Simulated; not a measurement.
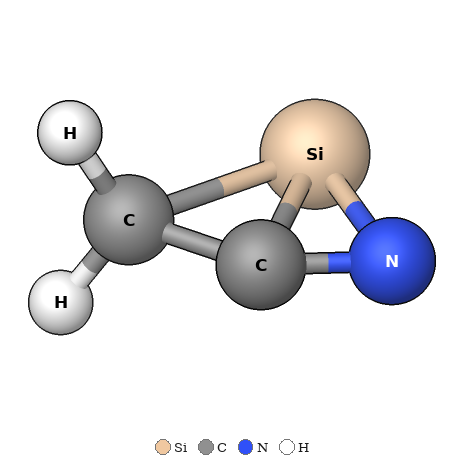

Charge +1, singlet. Computed geometry: PBE0-D4/def2-TZVP optimisation. No frequency run is at hand to confirm it as a minimum. Level of theory: RKS PBE0-D4/def2-TZVPP.

Computed properties:

The species is C2H2NSi(+).
- HOMO energy (Kohn–Sham orbital): −14.62 eV
- LUMO energy (Kohn–Sham orbital): −8.86 eV
- HOMO–LUMO gap: 5.76 eV

Timing: the PBE0-D4/def2-TZVPP run behind this (6 atoms in its input) took 2.2 s on 2 threads of Arm Neoverse V2. The host was shared with other jobs. The program was a development build.
